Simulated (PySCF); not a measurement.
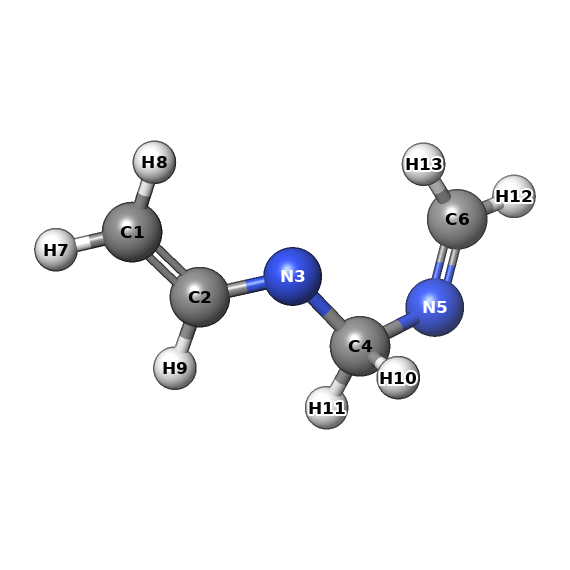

Charge 0, doublet. The computed structure is the end point of a GFN2-xTB optimisation. No frequency run is at hand to confirm it as a minimum. Computed with UKS B3LYP, pcH-1 on C H N, non-relativistic (PySCF 2.14.0). Fermi-contact and spin-dipolar terms alone, no spin-orbit part.

Which nucleus has the largest dipolar (anisotropic) hyperfine coupling?

Answer. 13C at C1: principal values −54.5, −52.9, 107.4 MHz.

List the isotropic and dipolar parts for the nuclei with the largest dipolar parts, one of each equivalent set.

```
atom  isotope  a_iso (MHz)   dipolar part (MHz)
  C1      13C         55.1  −54.5, −52.9, 107.4
  N3      14N         21.0   −24.9, −24.4, 49.2
  C2      13C        −48.4    −29.1, 11.0, 18.1
  H7       1H        −44.0    −26.5, −0.9, 27.4
  H8       1H        −42.8    −22.9, −2.2, 25.0
 H10       1H         91.3      −4.3, −2.0, 6.3
 H11       1H         17.0      −3.2, −2.7, 5.9
  H9       1H          9.6      −5.5, −0.3, 5.8
```

Timing: the PySCF run behind this (13 atoms in its input) needed 39 s of wall time on one thread of Intel Xeon Platinum 8488C, with a peak memory of 0.76 GiB. The host was shared, so the time is rough.
